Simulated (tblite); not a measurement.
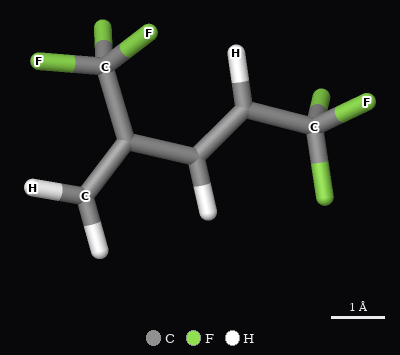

C$_{6}$H$_{4}$F$_{6}$, before the relaxation. The picture is a stick view, seen at a tilt.

Method: GFN2-xTB geometry optimisation, gas phase (tblite 0.8.0).

```xyz
16

C    -0.5937   -2.3741   -0.0665
C    -0.6594   -1.0217   -0.1517
C     0.5518   -0.2639    0.2083
C     0.6725    1.0851    0.1787
C     1.9125    1.8237    0.5562
F     1.6873    2.6680    1.5829
F     2.3532    2.5798   -0.4933
F     2.9401    1.0132    0.9138
C    -1.9136   -0.3110   -0.5748
F    -2.3814    0.5329    0.3911
F    -2.9409   -1.1619   -0.8641
F    -1.7200    0.4386   -1.6892
H     0.2861   -2.9050    0.2525
H    -1.4627   -2.9839   -0.3162
H     1.4081   -0.8404    0.5095
H    -0.1476    1.7295   -0.0896
```

Where does the relaxation end?

Answer. After 34 geometry steps the energy has fallen by 0.137 eV. The largest moves after the best rigid fit, 0.069 Å, are those of F10, F11 and F12. By element the largest moves are F 0.069 Å, C 0.052 Å, H 0.045 Å. Some distances before and after: C1–C2 1.357 → 1.332 Å, C3–C4 1.355 → 1.331 Å, C5–F7 1.367 → 1.343 Å, C2–C3 1.473 → 1.453 Å. Bond angles that change, for instance: C1–C2–C3 117.2° → 122.5°, C3–C2–C9 120.8° → 117.4°, C3–C4–H16 122.2° → 124.9°.

The structure at the end:

```xyz
16

C    -0.6157   -2.3767   -0.0688
C    -0.6194   -1.0457   -0.1287
C     0.5468   -0.2470    0.2064
C     0.6217    1.0814    0.1733
C     1.8763    1.8111    0.5396
F     1.6792    2.6519    1.5682
F     2.3313    2.5590   -0.4791
F     2.8820    1.0000    0.8964
C    -1.8669   -0.3082   -0.5592
F    -2.3130    0.5294    0.3920
F    -2.8823   -1.1288   -0.8472
F    -1.6601    0.4404   -1.6557
H     0.2678   -2.9103    0.2356
H    -1.4825   -2.9631   -0.3189
H     1.4121   -0.8233    0.5059
H    -0.1850    1.7387   -0.1120
```

The end point in the same view:

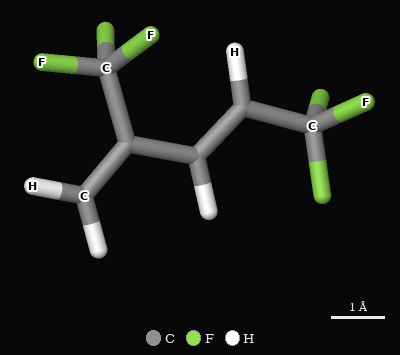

Timing: the GFN2-xTB geometry optimisation behind this (16 atoms in its input) needed 0.24 s of wall time on 2 threads of Intel Xeon 6975P-C, with a peak memory of 0.18 GiB. The host was shared with other jobs.
